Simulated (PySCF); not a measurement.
**NMR shielding calculation of C3H2O**

C3H2O (2-propynal), SMILES C#CC=O, computed with GIAO PBE0/pcSseg-1 NMR shielding, non-relativistic, IEF-PCM tetrahydrofuran (PySCF 2.14.0).

The geometry comes from this level: GFN2-xTB, MD frame at 8100 fs, 300 K. Figures and captions count atoms from 1; the log counts them from 0 in places.

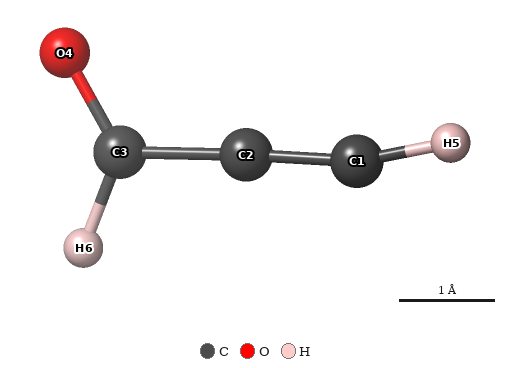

*The structure (ball-and-stick view, seen at a tilt; atoms are numbered from 1 in the order of the input).*

Bond lengths as drawn: C–C 1.23 to 1.43 Å, C–H 1.05 to 1.10 Å and C–O 1.22 Å.

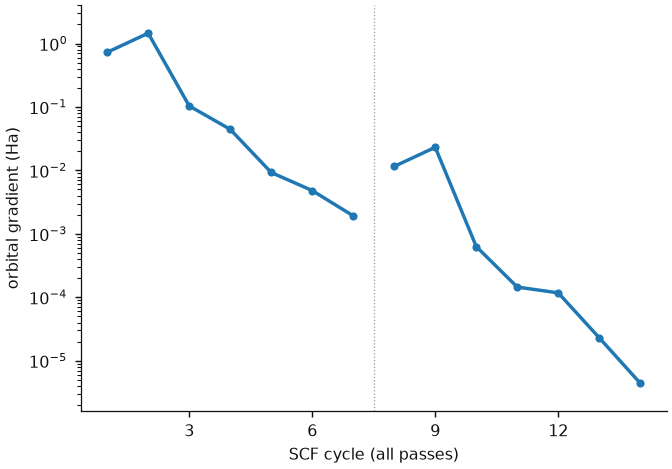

*Convergence of the self-consistent field: orbital gradient against the SCF cycle. The dotted line marks the change from a coarse to the final integration grid.*

The first 7 cycles use a coarse grid, the final grid takes over at cycle 8, and the field converges after 14 cycles in all.

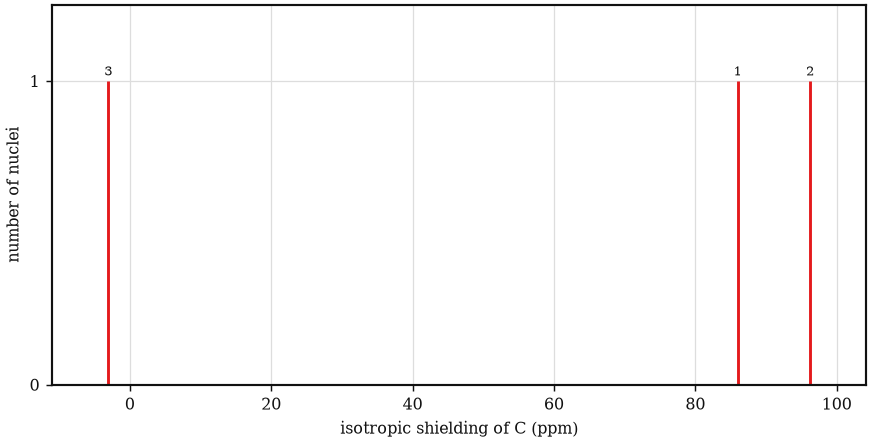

*Isotropic shieldings of the carbon nuclei in this fixed geometry, labelled by atom number; shielding grows to the right, so chemical shift grows to the left.*

The least shielded is C3 (−3.0 ppm), the most shielded C2 (96.2 ppm).

The input and output of the run follow.

The input
```
{"job": {"kind": "nmr", "xc": "PBE0", "basis": "pcSseg-1", "pop": false, "solvent": "tetrahydrofuran"}, "charge": 0, "multiplicity": 1}
C      0.587109     3.529240    -7.648498
C     -0.285612     3.270063    -6.828314
C     -1.312977     2.866517    -5.915344
O     -2.392350     3.428341    -5.870937
H      1.172706     3.926405    -8.430304
H     -1.030417     1.978183    -5.325348
```

The first line tells a small driver script what to run in PySCF; the rest is the geometry in Å.

Command:
```bash
OMP_NUM_THREADS=1 python <driver script> task.json out
```

The program's output
```
coarse grid: 5584 points
cycle   1  E = -190.2693479114  dE =  5.889e-01  |g| = 7.281e-01  |ddm| = 2.394e+00
cycle   2  E = -189.9593191025  dE =  3.100e-01  |g| = 1.455e+00  |ddm| = 1.816e+00
cycle   3  E = -190.3712704802  dE = -4.120e-01  |g| = 1.039e-01  |ddm| = 1.352e+00
cycle   4  E = -190.3736536400  dE = -2.383e-03  |g| = 4.442e-02  |ddm| = 1.389e-01
cycle   5  E = -190.3741201222  dE = -4.665e-04  |g| = 9.268e-03  |ddm| = 4.242e-02
cycle   6  E = -190.3741336729  dE = -1.355e-05  |g| = 4.810e-03  |ddm| = 7.565e-03
cycle   7  E = -190.3741384829  dE = -4.810e-06  |g| = 1.920e-03  |ddm| = 3.545e-03
final grid: 55576 points
cycle   8  E = -190.4095632926  dE =  5.994e-06  |g| = 1.156e-02  |ddm| = 2.311e-02
cycle   9  E = -190.4094853709  dE =  7.792e-05  |g| = 2.314e-02  |ddm| = 2.353e-02
cycle  10  E = -190.4095894911  dE = -1.041e-04  |g| = 6.308e-04  |ddm| = 1.594e-02
cycle  11  E = -190.4095895877  dE = -9.655e-08  |g| = 1.448e-04  |ddm| = 7.452e-04
cycle  12  E = -190.4095895891  dE = -1.448e-09  |g| = 1.173e-04  |ddm| = 1.607e-04
cycle  13  E = -190.4095895924  dE = -3.254e-09  |g| = 2.293e-05  |ddm| = 7.864e-05
cycle  14  E = -190.4095895925  dE = -1.320e-10  |g| = 4.415e-06  |ddm| = 1.798e-05
converged SCF energy = -190.4095895925

GIAO shielding tensors (ppm)
atom      isotropic    diamagn.    paramagn.     s11        s22        s33       span
  0 C       85.975     243.284    -157.309     25.754     41.829    190.341    164.587
  1 C       96.237     256.740    -160.503     -5.703      2.322    292.091    297.794
  2 C       -3.041     250.024    -253.066    -96.346    -17.486    104.708    201.054
  3 O     -392.762     385.741    -778.503  -1068.902   -516.094    406.711   1475.614
  4 H       27.429      27.744      -0.315     24.094     24.401     33.791      9.697
  5 H       22.179      35.782     -13.603     20.047     20.692     25.797      5.750
```

Key numbers

```json
{"quantity": "outcome", "value": "converged"}
{"quantity": "total energy", "value": "−190.409590 hartree"}
{"quantity": "HOMO", "value": "−8.30 eV"}
{"quantity": "LUMO", "value": "−2.24 eV"}
{"quantity": "dipole moment", "value": "3.44 D"}
{"quantity": "isotropic shielding, C", "value": "−3.0 to 96.2 ppm"}
{"quantity": "isotropic shielding, O", "value": "−392.8 ppm"}
{"quantity": "isotropic shielding, H", "value": "22.2 to 27.4 ppm"}
{"quantity": "hardware", "value": "1 CPU thread, shared host"}
{"quantity": "wall time", "value": "1.8 s"}
{"quantity": "peak memory", "value": "0.37 GiB"}
```

Hardware used: one thread of Arm Neoverse V2. The machine was shared with other jobs.
